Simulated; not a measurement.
Cl···COS (SMILES [Cl-].O=C=S) (charge −1)

```xyz
4

Cl   -0.3544   -0.3283   -3.2817
O     0.2571    0.2381    2.3785
C     0.1322    0.1225    1.2240
S    -0.0349   -0.0323   -0.3208
```

Geometry: PBE0-D4/def2-TZVPD.

Theory: RKS PBE0-D4/def2-TZVPPD.

Question: What can the converged electron density and electron localisation function tell about the bonding?

Answer: S4···Cl1 (2.99 Å): the density falls to about 0.14 e/Å³ on the way; the ELF dips to about 0.10 between them.
C–O (1.17 Å): the density is about 3.7 e/Å³ at the midpoint; the ELF peaks at about 0.85 between the atoms; a multiple bond.
C–S (1.56 Å): the density is about 1.7 e/Å³ at the midpoint; the ELF peaks at about 0.90 between the atoms (a covalent bond).
S4···Cl1 (2.99 Å): the density falls to about 0.14 e/Å³ on the way; the ELF dips to about 0.10 between them.

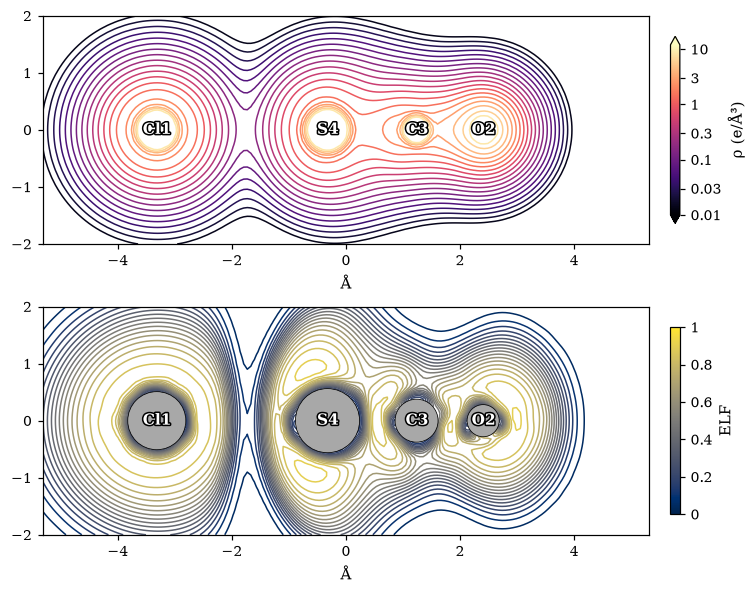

Computed electron density and electron localisation function on a plane that holds the molecular axis, in this order. Grey discs cover the atomic cores in the ELF map. 

Run time: the PBE0-D4/def2-TZVPPD run behind this (4 atoms in its input) needed 2.1 s of wall time on 2 threads of Arm Neoverse V2. The command was `dft run in.yaml --threads 2 --pin off --events-out ev --progress --plain --max-ram 5222MiB`. The host was shared with other jobs. The program was a development build.
